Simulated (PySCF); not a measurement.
Geometry relaxation, with input and output: O$_{3}$

- system: O$_{3}$, SMILES O=[O+][O-]
- method: SVWN5/def2-SVP, RKS (PySCF 2.14.0)

The geometry comes from this level: PBE0-D4/def2-TZVP symmetrised. Figures and captions count atoms from 1; the log counts them from 0 in places.

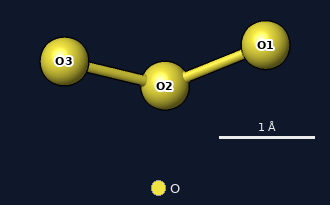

*The structure as given in the input (ball-and-stick view, seen at an oblique angle; atoms are numbered from 1 in the order of the input).*

Summary

| quantity | value |
| --- | --- |
| outcome | converged |
| total energy | −223.679447 hartree |
| basis functions | 42 |
| HOMO | −7.55 eV |
| LUMO | −5.86 eV |
| zero-point energy | 0.007422 hartree |
| dipole moment | 0.58 D |
| wavenumbers, lowest and highest | 764 and 1280 cm⁻¹ |
| hardware | 1 thread of Arm Neoverse N1, 24 GiB of memory available, shared host |
| wall time | 25 s |
| peak memory | 0.4 GiB |

Input (input.py)
```python
import numpy
from pyscf import gto, dft, symm
from pyscf.hessian import thermo
from pyscf.geomopt.geometric_solver import kernel as optimise

mol = gto.M(
    atom='O 0.848699 -0.535898 0.409500; O -0.228900 -0.317600 -0.159400; O -0.619802 0.853500 -0.250101',
    spin=0,
    max_memory=1860,
    verbose=3,
    basis='def2-svp',
)

ks = dft.RKS(mol, xc='svwn')
ks.grids.level = 4
ks.conv_tol = 1e-10
converged, mol_eq = optimise(ks, maxsteps=80)
print('converged:', converged)
print(mol_eq.tostring())

ks.reset(mol_eq)
mol = mol_eq
ks.kernel()
energy = ks.e_tot
print('Final energy', energy)
hess = ks.Hessian().kernel()
modes = thermo.harmonic_analysis(mol, hess)
print('frequencies (1/cm)', numpy.round(modes['freq_wavenumber'], 1))
symm.geom.TOLERANCE = 1e-3  # for the symmetry number
th = thermo.thermo(ks, modes['freq_au'], 298.15, 101325)
thermo.dump_thermo(mol, th)
```

Command:
```bash
OMP_NUM_THREADS=1 python input.py
```

What the program printed
```
#|     Arguments passed to driver run_optimizer():      |#
customengine              <pyscf.geomopt.geometric_solver.PySCFEngine object>
maxiter                   80
----------------------------------------------------------
Custom engine selected.
Bonds will be generated from interatomic distances less than 1.20 times sum of covalent radii
9 internal coordinates being used (instead of 9 Cartesians)
Internal coordinate system (atoms numbered from 1):
Distance 1-2
Distance 2-3
Angle 1-2-3
Translation-X 1-3
Translation-Y 1-3
Translation-Z 1-3
Rotation-A 1-3
Rotation-B 1-3
Rotation-C 1-3
<class 'geometric.internal.Distance'> : 2
<class 'geometric.internal.Angle'> : 1
<class 'geometric.internal.TranslationX'> : 1
<class 'geometric.internal.TranslationY'> : 1
<class 'geometric.internal.TranslationZ'> : 1
<class 'geometric.internal.RotationA'> : 1
<class 'geometric.internal.RotationB'> : 1
<class 'geometric.internal.RotationC'> : 1
> ===== Optimization Info: ====
> Job type: Energy minimization
> Maximum number of optimization cycles: 80
> Initial / maximum trust radius (Angstrom): 0.100 / 0.300
> Convergence Criteria:
> Will converge when all 5 criteria are reached:
>  |Delta-E| < 1.00e-06
>  RMS-Grad  < 3.00e-04
>  Max-Grad  < 4.50e-04
>  RMS-Disp  < 1.20e-03
>  Max-Disp  < 1.80e-03
> === End Optimization Info ===

Geometry optimization cycle 1
Cartesian coordinates (Angstrom)
 Atom        New coordinates             dX        dY        dZ
   O   0.848699  -0.535898   0.409500    0.000000  0.000000 -0.000000
   O  -0.228900  -0.317600  -0.159400    0.000000  0.000000  0.000000
   O  -0.619802   0.853500  -0.250101    0.000000  0.000000  0.000000

WARN: Mole.unit (angstrom) is changed to Bohr

converged SCF energy = -223.679214488621
--------------- RKS_Scanner gradients ---------------
         x                y                z
0 O    -0.0106035833     0.0032602619    -0.0054767008
1 O     0.0058053549     0.0080533215     0.0040384064
2 O     0.0047962387    -0.0113128929     0.0014389566
----------------------------------------------
cycle 1: E = -223.679214489  dE = -223.679  norm(grad) = 0.0205179
Step    0 : Gradient = 1.185e-02/1.237e-02 (rms/max) Energy = -223.6792144886
Hessian Eigenvalues: 5.00000e-02 5.00000e-02 5.00000e-02 ... 2.50000e-01 8.78526e-01 8.78549e-01

Geometry optimization cycle 2
Cartesian coordinates (Angstrom)
 Atom        New coordinates             dX        dY        dZ
   O   0.855073  -0.542696   0.412240    0.006374 -0.006798  0.002740
   O  -0.228263  -0.316719  -0.158959    0.000637  0.000881  0.000441
   O  -0.626750   0.859395  -0.253303   -0.006948  0.005895 -0.003202
converged SCF energy = -223.679413124393
--------------- RKS_Scanner gradients ---------------
         x                y                z
0 O    -0.0025240934    -0.0013536257    -0.0015265051
1 O     0.0032094703     0.0044502330     0.0022302722
2 O    -0.0006872623    -0.0030957934    -0.0007030726
----------------------------------------------
cycle 2: E = -223.679413124  dE = -0.000198636  norm(grad) = 0.00749423
Step    1 : Displace = 7.937e-03/9.686e-03 (rms/max) Trust = 1.000e-01 (=) Grad = 4.327e-03/5.923e-03 (rms/max) E (change) = -223.6794131244 (-1.986e-04) Quality = 1.066
Hessian Eigenvalues: 4.99998e-02 5.00000e-02 5.00000e-02 ... 2.95349e-01 6.86639e-01 8.78538e-01

Geometry optimization cycle 3
Cartesian coordinates (Angstrom)
 Atom        New coordinates             dX        dY        dZ
   O   0.855750  -0.538928   0.412954    0.000676  0.003768  0.000714
   O  -0.232101  -0.322033  -0.161632   -0.003838 -0.005314 -0.002673
   O  -0.623505   0.860907  -0.251374    0.003245  0.001512  0.001930
converged SCF energy = -223.679432296544
--------------- RKS_Scanner gradients ---------------
         x                y                z
0 O     0.0011273505     0.0012204374     0.0007518456
1 O    -0.0019591843    -0.0027201075    -0.0013684096
2 O     0.0008296273     0.0015002868     0.0006171863
----------------------------------------------
cycle 3: E = -223.679432297  dE = -1.91722e-05  norm(grad) = 0.00444473
Step    2 : Displace = 5.222e-03/7.082e-03 (rms/max) Trust = 1.414e-01 (+) Grad = 2.566e-03/3.621e-03 (rms/max) E (change) = -223.6794322965 (-1.917e-05) Quality = 0.349
Hessian Eigenvalues: 4.99992e-02 5.00000e-02 5.00000e-02 ... 4.92482e-01 6.78444e-01 8.78538e-01

Geometry optimization cycle 4
Cartesian coordinates (Angstrom)
 Atom        New coordinates             dX        dY        dZ
   O   0.855760  -0.540760   0.412747    0.000010 -0.001832 -0.000207
   O  -0.230542  -0.319876  -0.160548    0.001559  0.002157  0.001084
   O  -0.625039   0.860572  -0.252260   -0.001533 -0.000335 -0.000887
converged SCF energy = -223.679446616549
--------------- RKS_Scanner gradients ---------------
         x                y                z
0 O     0.0000112061    -0.0000016520     0.0000094398
1 O    -0.0000058975    -0.0000106914    -0.0000086093
2 O    -0.0000073984     0.0000130541    -0.0000001781
----------------------------------------------
cycle 4: E = -223.679446617  dE = -1.432e-05  norm(grad) = 2.58031e-05
Step    3 : Displace = 2.229e-03/2.871e-03 (rms/max) Trust = 1.414e-01 (=) Grad = 1.490e-05/1.501e-05 (rms/max) E (change) = -223.6794466165 (-1.432e-05) Quality = 1.003
Hessian Eigenvalues: 4.99983e-02 5.00000e-02 5.00000e-02 ... 4.91142e-01 6.78798e-01 8.78537e-01

Geometry optimization cycle 5
Cartesian coordinates (Angstrom)
 Atom        New coordinates             dX        dY        dZ
   O   0.855765  -0.540801   0.412705    0.000005 -0.000042 -0.000042
   O  -0.230537  -0.319869  -0.160546    0.000006  0.000007  0.000002
   O  -0.624983   0.860584  -0.252241    0.000056  0.000012  0.000019
converged SCF energy = -223.67944661714
--------------- RKS_Scanner gradients ---------------
         x                y                z
0 O    -0.0000010944     0.0000010430     0.0000029034
1 O     0.0000017261     0.0000000843    -0.0000031476
2 O    -0.0000027199    -0.0000004136     0.0000008983
----------------------------------------------
cycle 5: E = -223.679446617  dE = -5.91427e-10  norm(grad) = 5.65553e-06
```

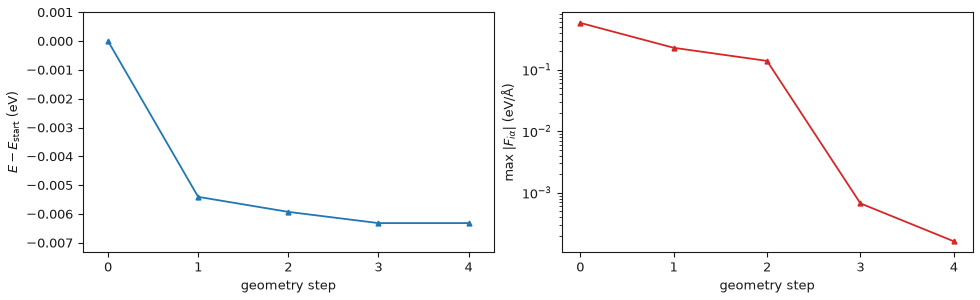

*Progress of the relaxation, step by step (steps are counted from 0).*

The energy falls by 0.006 eV in 4 geometry steps. Largest force component: 0.58 eV/Å at the start, 0.00016 eV/Å at the end. The largest moves after the best rigid fit, 0.009 Å, are those of O1 and O3. Among the contacts that change: O1–O2 1.238 → 1.248 Å. (Atoms are counted from 1 in the order of the input.)

```
Step    4 : Displace = 8.652e-06/9.901e-06 (rms/max) Trust = 2.000e-01 (+) Grad = 3.265e-06/3.591e-06 (rms/max) E (change) = -223.6794466171 (-5.914e-10) Quality = 0.952
Hessian Eigenvalues: 4.99983e-02 5.00000e-02 5.00000e-02 ... 4.91142e-01 6.78798e-01 8.78537e-01
Converged! =D

converged: True
O           0.85576512       -0.54080150        0.41270492
O          -0.23053654       -0.31986866       -0.16054637
O          -0.62498301        0.86058367       -0.25224108
converged SCF energy = -223.67944661714
Final energy -223.67944661714031
frequencies (1/cm) [ 763.9 1214.2 1279.6]
temperature 298.1500 [K]
pressure 101325.00 [Pa]
Rotational constants [GHz] 116.18720 13.73802 12.28539
Symmetry number 2
Zero-point energy (ZPE) 0.00742 [Eh]   19485.157 [J/mol]
                           tot       elec      trans        rot        vib
Entropy [J/mol/K]       237.622      0.000    157.025     79.310      1.287
Cv [J/mol/K]             29.405      0.000     12.472     12.472      4.461
Cp [J/mol/K]             37.719      0.000     20.786     12.472      4.461
Internal energy [J/mol]                      3718.434   3718.434  19793.603
Internal energy [Eh]   -223.66908  -223.67945
Enthalpy [J/mol]                             6197.391   3718.434  19793.603
Enthalpy [Eh]          -223.66813
Gibbs free energy [J/mol]                  -40619.750 -19927.808  19409.972
Gibbs free energy [Eh] -223.69512
```

Trajectory as extended XYZ (Å, eV, eV/Å), 5 frames, from step=0 to step=4
```
3
Properties=species:S:1:pos:R:3:forces:R:3 step=0 energy=-6086.62150
O     0.8487   -0.5359    0.4095    0.5453  -0.1676   0.2816
O    -0.2289   -0.3176   -0.1594   -0.2985  -0.4141  -0.2077
O    -0.6198    0.8535   -0.2501   -0.2466   0.5817  -0.0740
3
Properties=species:S:1:pos:R:3:forces:R:3 step=1 energy=-6086.62691
O     0.8551   -0.5427    0.4122    0.1298   0.0696   0.0785
O    -0.2283   -0.3167   -0.1590   -0.1650  -0.2288  -0.1147
O    -0.6268    0.8594   -0.2533    0.0353   0.1592   0.0362
3
Properties=species:S:1:pos:R:3:forces:R:3 step=2 energy=-6086.62743
O     0.8558   -0.5389    0.4130   -0.0580  -0.0628  -0.0387
O    -0.2321   -0.3220   -0.1616    0.1007   0.1399   0.0704
O    -0.6235    0.8609   -0.2514   -0.0427  -0.0771  -0.0317
3
Properties=species:S:1:pos:R:3:forces:R:3 step=3 energy=-6086.62782
O     0.8558   -0.5408    0.4127   -0.0006   0.0001  -0.0005
O    -0.2305   -0.3199   -0.1605    0.0003   0.0006   0.0004
O    -0.6250    0.8606   -0.2523    0.0004  -0.0007   0.0000
3
Properties=species:S:1:pos:R:3:forces:R:3 step=4 energy=-6086.62782
O     0.8558   -0.5408    0.4127    0.0001  -0.0001  -0.0001
O    -0.2305   -0.3199   -0.1605   -0.0001   0.0000   0.0002
O    -0.6250    0.8606   -0.2522    0.0001   0.0000   0.0000
```

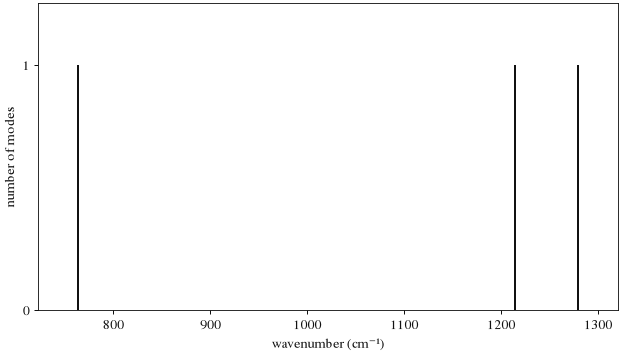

*Harmonic vibrational wavenumbers from the force constants; neighbouring modes closer than 3 cm⁻¹ are counted in one stick.*

3 modes from 764 to 1280 cm⁻¹, none imaginary.

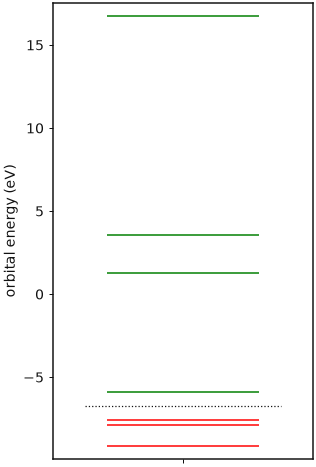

*Orbital energies near the frontier; the dotted line parts filled from empty levels, and levels within 0.02 eV of each other stand side by side.*

Highest filled −7.55 eV, lowest empty −5.86 eV, 1.69 eV apart.
